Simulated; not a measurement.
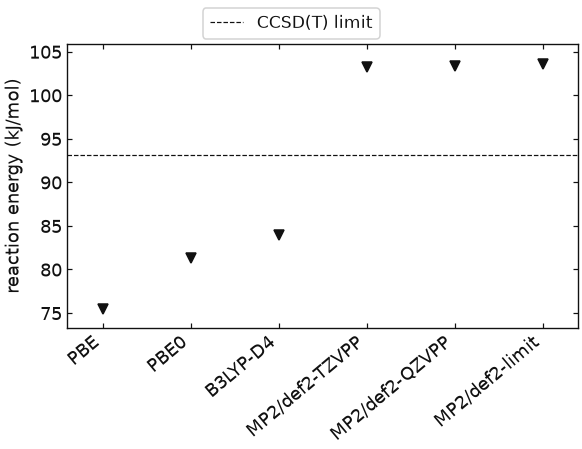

Electronic reaction energy of B₂H₃Br (BBBr) + SiH₃F (F[SiH3]) → B₂SiH₅F (BB[SiH2]F) + HBr (Br) (SMILES in brackets) at several levels (functionals in def2-TZVPP unless a basis is named), isolated molecules at PBE0-D4 triple-zeta geometries, minima by their frequencies, no zero-point or thermal terms. The line is frozen-core CCSD(T) at the basis limit (MP2 extrapolated from triple and quadruple zeta, plus CCSD(T) less MP2 in a smaller set). No dispersion term is added to PBE and PBE0. The distance of MP2/def2-TZVPP and MP2/def2-QZVPP to the limit includes basis error.

Q: What do zero-point energy and temperature add?

A: Zero-point change −6.8 kJ/mol; at 298.15 K and 1 bar the CCSD(T) limit plus thermal terms gives an enthalpy of reaction of 89.3 and a free energy of 90.7 kJ/mol (harmonic PBE0-D4 modes, ideal gas).

Q: Give the values.

A:
| level | kJ/mol | less CCSD(T) limit |
| --- | --- | --- |
| PBE | 75.5 | −17.6 |
| PBE0 | 81.3 | −11.9 |
| B3LYP-D4 | 84.0 | −9.2 |
| MP2/def2-TZVPP | 103.2 | 10.1 |
| MP2/def2-QZVPP | 103.4 | 10.3 |
| MP2/def2-limit | 103.6 | 10.5 |
| CCSD(T) limit | 93.1 | 0.0 |

Known limits of this run: no scalar relativity up to krypton; outer-core shells are correlated without core-valence functions, which makes the correlated values less sure; one conformer of each flexible molecule.
